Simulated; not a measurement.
A series of calculations on BH$_{4}$SOCl

## 1. Relaxation

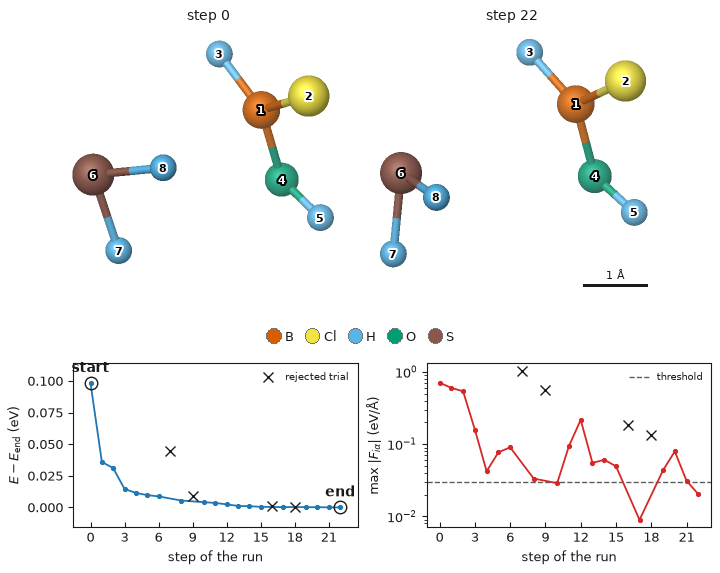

First and last geometry of a relaxation of BH$_{4}$SOCl, with the history of the run. The picture is a ball-and-stick view, seen at a tilt.

The run was meant to prepare an end point of a later path (reaction) calculation, from a guessed geometry; whether the relaxed structure still is that end point isn't judged here.

Method: RKS PBE0-D4/6-31G*.

Input
```yaml
crystal:
  periodic: [false, false, false]
  atoms:
    - { symbol: B, position_ang: [0.041501, -0.260568, 0.005466] }
    - { symbol: Cl, position_ang: [0.040946, -0.752038, 1.773586] }
    - { symbol: H, position_ang: [1.062977, 0.061803, -0.500032] }
    - { symbol: O, position_ang: [-1.08883, -0.394146, -0.704635] }
    - { symbol: H, position_ang: [-1.8256, -0.738962, -0.179909] }
    - { symbol: S, position_ang: [-0.243616, 2.712372, 0.807231] }
    - { symbol: H, position_ang: [-1.489683, 2.565686, 0.323391] }
    - { symbol: H, position_ang: [-0.437594, 1.778553, 1.799301] }
basis:
  gaussian: { orbitals: "6-31G*" }
hamiltonian:
  xc: pbe0
  dispersion: d4
relax:
  f_tol: 0.03
  max_steps: 50
```

Command:
```bash
dft run input.yaml --threads 1 --pin off --max-ram 2048MiB --backend cpu --events-out ev --progress --plain --runs-dir out
```

> What do the curves and the structures tell?

It converged. After 18 accepted moves (22 points after the start) the energy has fallen by 0.098 eV. Largest force component: 0.71 eV/Å at the start, 0.02 eV/Å at the end. The line search rejected the trial steps at points 7, 9, 16, 18 of the run, counted from 0. The forces were under the threshold at step 10 (counted from 0), but the run went on from there. The largest move after the best rigid fit is that of H8, 0.76 Å. By element the largest moves are H 0.76 Å, Cl 0.38 Å, B 0.23 Å, O 0.18 Å, S 0.09 Å. Some distances before and after: B1–Cl2 1.835 → 1.782 Å, S6–H8 1.376 → 1.345 Å. Cost: 45 s on 1 thread of INTEL(R) XEON(R) PLATINUM 8581C CPU @ 2.30GHz (Emerald Rapids), on a shared host, peak memory 0.19 GiB.

Limits of the set-up: the start holds two separate molecules, 2.6 Å apart at their closest, whose relative position is a soft coordinate.

## 2. Relaxation

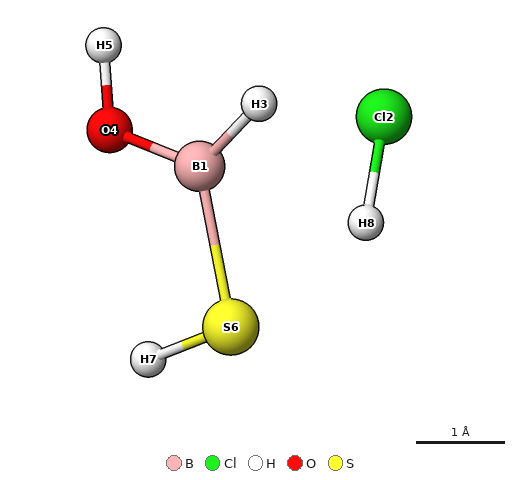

This is the input geometry for a relaxation of BH₄SOCl. A ball-and-stick model, seen at a tilt.

The run was meant to prepare an end point of a later path (reaction) calculation, from a guessed geometry; whether the relaxed structure still is that end point isn't judged here.

These are results of RKS PBE0-D4/6-31G* in the program, not measurements.

Input file:
```yaml
crystal:
  periodic: [false, false, false]
  atoms:
    - { symbol: B, position_ang: [-0.23407, 0.529785, -0.295051] }
    - { symbol: Cl, position_ang: [-0.028907, -0.324853, 2.644769] }
    - { symbol: H, position_ang: [0.812781, -0.033055, -0.410778] }
    - { symbol: O, position_ang: [-1.442254, -0.044042, -0.461825] }
    - { symbol: H, position_ang: [-1.368537, -0.997692, -0.597522] }
    - { symbol: S, position_ang: [-0.170782, 2.358204, 0.070882] }
    - { symbol: H, position_ang: [-1.505727, 2.537621, 0.13001] }
    - { symbol: H, position_ang: [-0.002404, 0.946732, 2.243916] }
basis:
  gaussian: { orbitals: "6-31G*" }
hamiltonian:
  xc: pbe0
  dispersion: d4
relax:
  f_tol: 0.03
  max_steps: 50
```

Command:
```bash
dft run input.yaml --threads 1 --pin off --max-ram 2048MiB --backend cpu --events-out ev --progress --plain --runs-dir out
```

Q: What does the optimiser find from here?

A: Cl2 moves most after the best rigid fit: 1.27 Å. Largest moves by element: Cl 1.27 Å, H 0.81 Å, S 0.48 Å, O 0.47 Å, B 0.29 Å. Near-neighbour distances that change, for instance: B1–S6 1.866 → 1.818 Å, Cl2–H8 1.334 → 1.301 Å. The energy falls by 2.72 kcal/mol in 16 geometry steps. The largest force component goes from 0.99 to 0.014 eV/Å. The run took 33 s on 1 thread of INTEL(R) XEON(R) PLATINUM 8581C CPU @ 2.30GHz (Emerald Rapids), on a shared host, peak memory 0.19 GiB.

History of the run:

```json
{"step": "0", "E − E(0), kcal/mol": "0.00", "largest force component, eV/Å": "0.9916"}
{"step": "1", "E − E(0), kcal/mol": "-1.04", "largest force component, eV/Å": "0.9341"}
{"step": "2", "E − E(0), kcal/mol": "-1.16", "largest force component, eV/Å": "0.9055"}
{"step": "3", "E − E(0), kcal/mol": "-2.17", "largest force component, eV/Å": "0.4315"}
{"step": "4", "E − E(0), kcal/mol": "-2.24", "largest force component, eV/Å": "0.3658"}
{"step": "5", "E − E(0), kcal/mol": "-2.48", "largest force component, eV/Å": "0.1748"}
{"step": "6", "E − E(0), kcal/mol": "-2.56", "largest force component, eV/Å": "0.2211"}
{"step": "7", "E − E(0), kcal/mol": "-2.61", "largest force component, eV/Å": "0.1971"}
{"step": "8", "E − E(0), kcal/mol": "-2.66", "largest force component, eV/Å": "0.1432"}
{"step": "9", "E − E(0), kcal/mol": "-2.68", "largest force component, eV/Å": "0.0866"}
{"step": "10", "E − E(0), kcal/mol": "-2.70", "largest force component, eV/Å": "0.0946"}
{"step": "11", "E − E(0), kcal/mol": "-2.71", "largest force component, eV/Å": "0.0887"}
{"step": "12", "E − E(0), kcal/mol": "-2.72", "largest force component, eV/Å": "0.0661"}
{"step": "13", "E − E(0), kcal/mol": "-2.72", "largest force component, eV/Å": "0.0434"}
{"step": "14", "E − E(0), kcal/mol": "-2.72", "largest force component, eV/Å": "0.0468"}
{"step": "15", "E − E(0), kcal/mol": "-2.72", "largest force component, eV/Å": "0.0379"}
{"step": "16", "E − E(0), kcal/mol": "-2.72", "largest force component, eV/Å": "0.0141"}
```

The structure at the end:

```xyz
8

B    -0.3021    0.4058   -0.5466
Cl    0.1886    0.4096    3.6622
H     0.7132   -0.1836   -0.7781
O    -1.5238   -0.0284   -0.9241
H    -1.4799   -0.8706   -1.3946
S    -0.1627    1.9739    0.3632
H    -1.4816    2.2440    0.4255
H     0.1085    1.0221    2.5170
```

The end point in the same view:

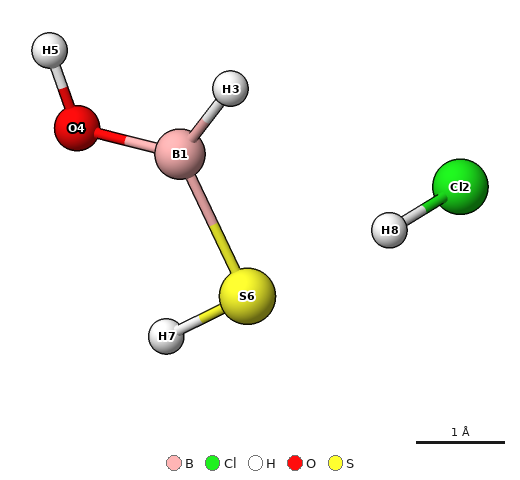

Limits of the set-up: the start holds two separate molecules, 2.6 Å apart at their closest, whose relative position is a soft coordinate.

## 3. Path

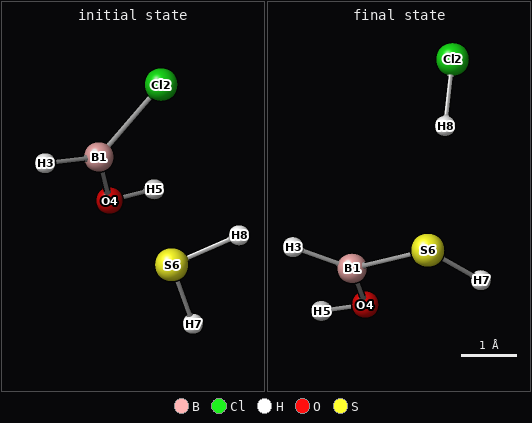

The two relaxed end points of a path for BH4SOCl, made up at the start of BH₂OCl and H$_{2}$S. Style: ball-and-stick. Shown from a free direction.

These are results of an electronic-structure code, RKS PBE0-D4/6-31G*, not measurements.

Run with 5 movable images; climbing image; force threshold 0.05 eV/Å; iteration limit 60.

Start:
```xyz
8

B     0.0791   -0.4728   -0.0645
Cl    0.2097   -1.0524    1.6155
H     1.0546   -0.0813   -0.6187
O    -1.0829   -0.5658   -0.7315
H    -1.7975   -0.9245   -0.1871
S    -0.2325    2.6422    0.8697
H    -1.4159    3.0195    0.3542
H    -0.7544    2.4079    2.0867
```

End:
```xyz
8

B    -0.3021    0.3691   -0.5376
Cl    0.2039    0.5560    3.6652
H     0.7219   -0.2128   -0.7489
O    -1.5179   -0.1003   -0.8915
H    -1.4618   -0.9605   -1.3268
S    -0.1852    1.9757    0.3056
H    -1.5082    2.2266    0.3624
H     0.1095    1.1189    2.4959
```

What barrier does the band find between them, and by what path?

Answer. The energy climbs by 1.09 eV to image 3 and then falls by 0.89 eV, so the end point sits at +0.20 eV. Breaking: B1–Cl2 (1.78 → 2.27 at the top → 4.24 Å), S6–H8 (1.34 → 1.55 at the top → 2.37 Å). Forming: B1–S6 (3.27 → 1.97 at the top → 1.82 Å), Cl2–H8 (3.62 → 1.67 at the top → 1.30 Å). The band converged in 11 iterations. The largest component of the band force went from 7 to 0.036 eV/Å. The climbing image converged on the top of the path. Its vibrational analysis gives one imaginary mode (774i cm⁻¹), as a transition state must have.

Energies of the converged images:

```tsv
image	path (Å)	E (eV)
0	0.00	0.000
1	0.97	0.013
2	1.93	0.451
3	2.90	1.089
4	3.73	0.308
5	4.55	0.208
6	5.37	0.201
```

The geometry at the top of the path:

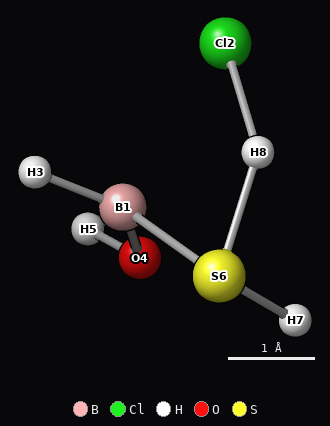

Limits of the set-up: the start holds two separate molecules, 3.3 Å apart at their closest, whose relative position is a soft coordinate.
